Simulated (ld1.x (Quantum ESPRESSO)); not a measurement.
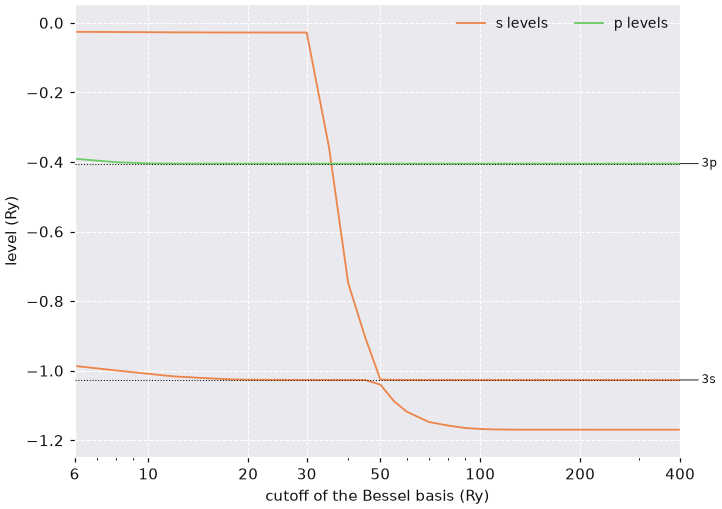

The pseudo-atom Hamiltonian at the reference potential is diagonalised in spherical Bessel functions (20 bohr box) up to the cutoff. Curves: the lowest levels of each channel that holds a bound state. Dotted lines: the all-electron valence levels.

```json
{
 "Element": "phosphorus",
 "Generator": "ld1.x (Quantum ESPRESSO) 7.5",
 "Type": "PAW",
 "Functional": "PBE",
 "Relativity": "scalar-relativistic",
 "Frozen core": "[Ne]",
 "Valence charge": "5",
 "Reference configuration": "3s2 3p3",
 "Partial waves": "3s (bound): rcut 1.00, rcutus 1.40 bohr; 3s channel at -0.35 Ry: rcut 1.00, rcutus 1.40 bohr; 3p (bound): rcut 1.25, rcutus 1.50 bohr; 3p channel at 0.05 Ry: rcut 1.25, rcutus 1.50 bohr; 3d channel at 0.3 Ry: rcut 1.20, rcutus 1.25 bohr",
 "Local potential": "all-electron potential smoothed inside 0.95 bohr (lloc = -1)",
 "Core correction": "Bessel-smoothed model core, default radius (core density twice the valence density)",
 "Augmentation charge": "PSQ, inside the norm-conserving radii"
}
```

Check the spectrum for spurious states.

Ghost state below the valence levels: s at -15.9 eV. A ghost is a curve that settles on no dotted line: a bound state with no counterpart among the valence levels. In Ry: s -1.17.

Does the ghost need a high cutoff to show?

The lowest s curve lies clearly below the lowest valence level of its channel from about 60 Ry on and ends at -1.17 Ry. A test at a low cutoff would miss it.

Read the all-electron valence levels.

3s: -1.03 Ry; 3p: -0.40 Ry.

Cost: the run behind this took 1.4 s on one thread (processor not recorded).
